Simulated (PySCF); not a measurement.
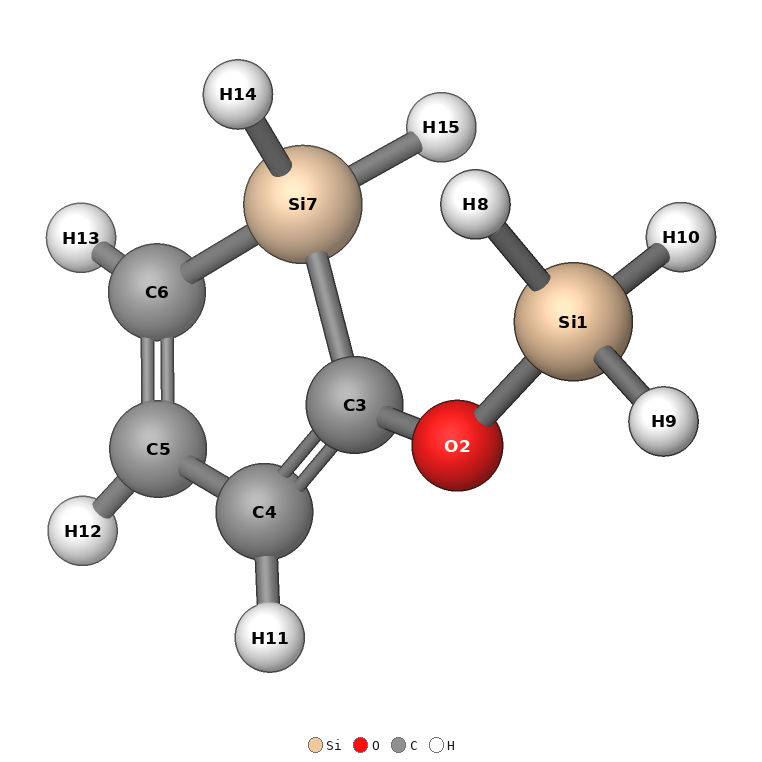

The geometry was computed by an optimisation with PBE0-D3(BJ)/def2-SVP. No frequency run is at hand to confirm it as a minimum. Properties computed with B3LYP/pcJ-1 indirect spin-spin coupling, non-relativistic, gas phase (PySCF 2.14.0). Isotopes: 13C, 1H, 17O, 29Si.

Give the spin–spin coupling constants of these pairs, with the number of bonds between them: Si1/H8, C3/Si7, Si7/H14, C4/Si7, C5/Si7, Si1/Si7.

```tsv
pair	bonds apart	J (Hz)
Si1, H8	1	−232.4
C3, Si7	1	−70.2
Si7, H14	1	−216.5
C4, Si7	2	−22.4
C5, Si7	2	−3.5
Si1, Si7	3	5.3
```

Cost: the B3LYP/pcJ-1 indirect spin-spin coupling run behind this (15 atoms in its input) took 68 s (wall time) on one thread of Intel Xeon Platinum 8488C, with a peak memory of 1.2 GiB. The host was shared with other jobs.
